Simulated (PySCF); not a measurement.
# NMR shielding calculation, with input and output: C3H12Si3

- system: C3H12Si3
- method: GIAO B97-D/3-21G NMR shielding, non-relativistic, gas phase (PySCF 2.14.0)

The geometry comes from this level: GFN2-xTB. It belongs to a series of runs on one base structure; here: B97-D/3-21G; aux def2-qzvpp-jkfit. Figures and captions count atoms from 1; the log counts them from 0 in places.

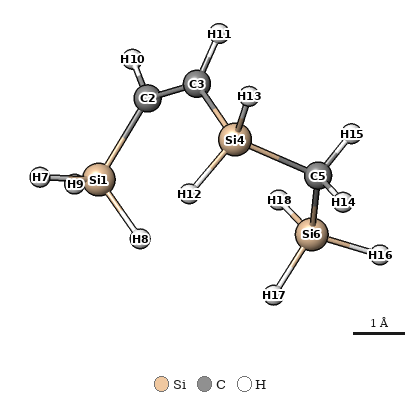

Figure 1. The structure (ball-and-stick view, seen at a tilt; atoms are numbered from 1 in the order of the input). Bond lengths as drawn: C–C 1.33 Å, C–H 1.09 Å, C–Si 1.88 to 1.90 Å and H–Si 1.46 to 1.47 Å.

## Summary

```tsv
quantity	value
outcome	converged
total energy	−984.589547 hartree
HOMO	−6.47 eV
LUMO	−1.26 eV
dipole moment	0.92 D
isotropic shielding, Si	506.8 to 522.7 ppm
isotropic shielding, C	81.5 to 216.2 ppm
isotropic shielding, H	26.1 to 33.7 ppm
hardware	1 CPU thread, shared host
wall time	19 s
peak memory	0.46 GiB
```

Settings chosen away from the usual ones: B97-D/3-21G; aux def2-qzvpp-jkfit.

## Input file
```
{"job": {"kind": "nmr", "xc": "B97-D", "basis": "3-21G", "pop": true, "scf": {"aux": "def2-qzvpp-jkfit"}}, "charge": 0, "multiplicity": 1}
Si    -2.259974    -1.148562     0.482215
C     -1.961616     0.338769    -0.630691
C     -1.004815     1.259211    -0.531900
Si     0.380506     1.371936     0.737102
C      1.986294     0.699394    -0.035521
Si     1.985692    -1.142516    -0.494956
H     -3.127957    -0.749303     1.596893
H     -1.013494    -1.715662     0.994557
H     -2.960404    -2.161445    -0.317347
H     -2.677816     0.442001    -1.443752
H     -0.996178     2.057331    -1.272334
H      0.060034     0.657330     1.976502
H      0.563364     2.800388     1.053983
H      2.807150     0.889972     0.656546
H      2.211754     1.280092    -0.931242
H      3.263748    -1.481704    -1.134593
H      1.839606    -1.959638     0.712066
H      0.895343    -1.431279    -1.429186
```

The first line tells a small driver script what to run in PySCF; the rest is the geometry in Å.

Launched with:
```bash
OMP_NUM_THREADS=1 python <driver script> task.json out
```

## The program's output
```
final grid: 133872 points
cycle   1  E = -984.5219817905  dE = -5.292e-01  |g| = 4.954e-01  |ddm| = 3.761e+00
cycle   2  E = -984.4430590335  dE =  7.892e-02  |g| = 7.039e-01  |ddm| = 1.405e+00
cycle   3  E = -984.5878338626  dE = -1.448e-01  |g| = 6.808e-02  |ddm| = 9.574e-01
cycle   4  E = -984.5887799602  dE = -9.461e-04  |g| = 5.050e-02  |ddm| = 1.499e-01
cycle   5  E = -984.5894928070  dE = -7.128e-04  |g| = 1.327e-02  |ddm| = 6.275e-02
cycle   6  E = -984.5895432016  dE = -5.039e-05  |g| = 3.607e-03  |ddm| = 1.757e-02
cycle   7  E = -984.5895470477  dE = -3.846e-06  |g| = 8.453e-04  |ddm| = 6.180e-03
cycle   8  E = -984.5895472903  dE = -2.426e-07  |g| = 9.277e-05  |ddm| = 1.376e-03
cycle   9  E = -984.5895472937  dE = -3.332e-09  |g| = 2.320e-05  |ddm| = 2.290e-04
cycle  10  E = -984.5895472939  dE = -2.294e-10  |g| = 7.065e-06  |ddm| = 6.724e-05
converged SCF energy = -984.5895472939

GIAO shielding tensors (ppm)
atom      isotropic    diamagn.    paramagn.     s11        s22        s33       span
  0 Si     522.714     877.751    -355.037    495.765    528.010    544.367     48.603
  1 C       84.809     256.231    -171.422     -3.359     68.602    189.183    192.542
  2 C       81.480     257.211    -175.731     -8.715     64.953    188.202    196.917
  3 Si     506.810     876.669    -369.859    489.751    503.354    527.326     37.574
  4 C      216.164     252.319     -36.154    208.078    215.988    224.425     16.347
  5 Si     517.439     875.153    -357.714    500.053    507.530    544.734     44.682
  6 H       29.189      29.584      -0.394     25.871     27.129     34.567      8.696
  7 H       29.166      31.284      -2.118     25.072     29.572     32.855      7.783
  8 H       29.297      29.899      -0.601     26.376     26.962     34.554      8.178
  9 H       26.262      31.477      -5.216     24.558     26.668     27.560      3.002
 10 H       26.123      32.079      -5.956     24.464     26.208     27.697      3.233
 11 H       28.938      31.266      -2.328     25.977     27.857     32.981      7.004
 12 H       28.788      30.521      -1.733     25.013     26.447     34.905      9.892
 13 H       33.716      31.402       2.314     27.614     30.560     42.973     15.359
 14 H       33.710      31.783       1.927     28.310     30.785     42.035     13.725
 15 H       29.400      30.061      -0.661     25.449     27.004     35.747     10.299
 16 H       29.469      30.487      -1.019     26.150     27.931     34.325      8.176
 17 H       29.621      31.175      -1.554     25.593     29.695     33.574      7.982
```

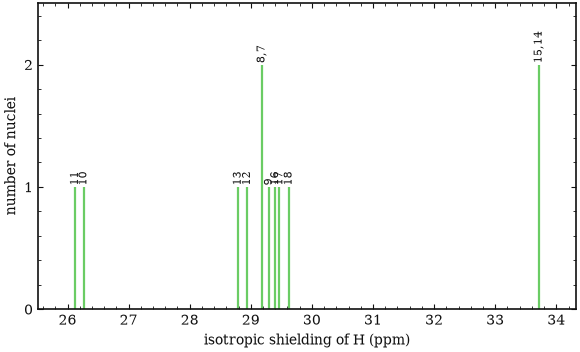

Figure 2. Isotropic shieldings of the hydrogen nuclei in this fixed geometry, labelled by atom number; shielding grows to the right, so chemical shift grows to the left. The least shielded is H11 (26.1 ppm), the most shielded H14 (33.7 ppm).

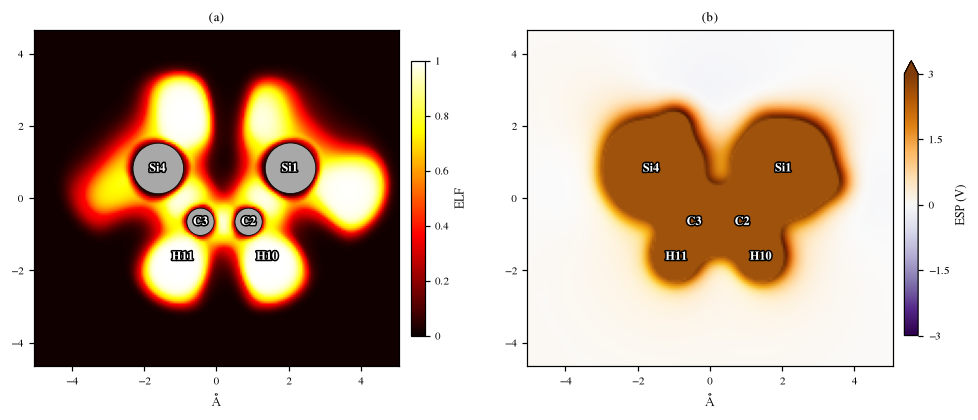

Figure 3. (a) ELF; (b) molecular electrostatic potential on the plane of atoms Si4, C3 and H11. Grey discs, where drawn, cover atomic cores. C–C (1.33 Å): the ELF peaks at about 0.90 between the atoms; a multiple bond by its length, whose ELF region spreads away from the axis. C–H (1.09 Å): the ELF climbs to about 1 towards the hydrogen, as it does in any bond to H (a covalent bond by its length). The potential has no marked negative region in this plane.

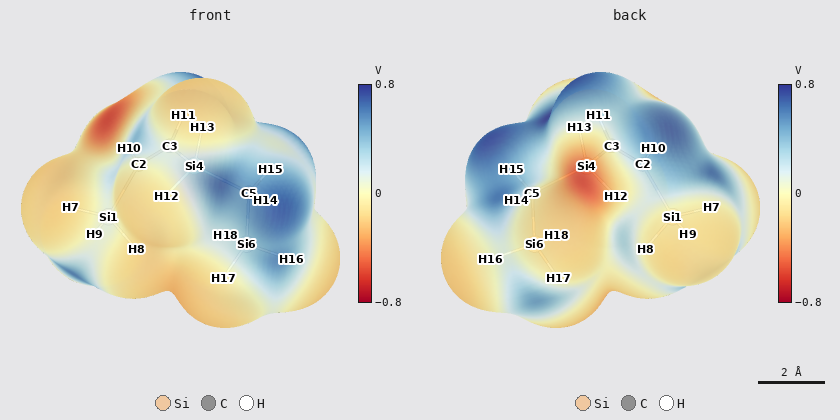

Figure 4. The molecular electrostatic potential painted on the density surface at 0.001 e/bohr³, seen at a tilt and from behind; red is negative and blue positive. A positive charge is drawn to the negative regions and a negative charge to the positive ones. Its dipole moment is 0.92 D.

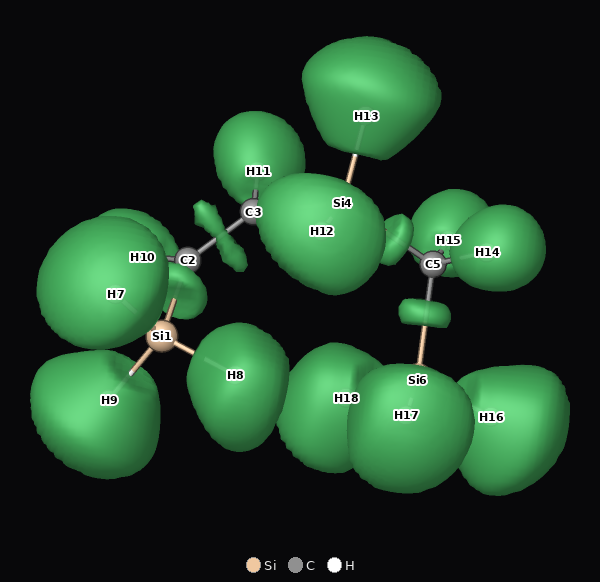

Figure 5. Isosurface of the electron localisation function at 0.85 (green), seen face on. Core shells and regions of very low density are left out. Profiles from the grid: C–C (1.33 Å): the ELF peaks at about 0.90 between the atoms; a multiple bond by its length, whose ELF region spreads away from the axis. C–Si (1.88 Å): the ELF peaks at about 0.95 between the atoms, which marks localised, shared-pair bonding.

Hardware: one thread of Arm Neoverse V1. The machine was shared with other jobs.
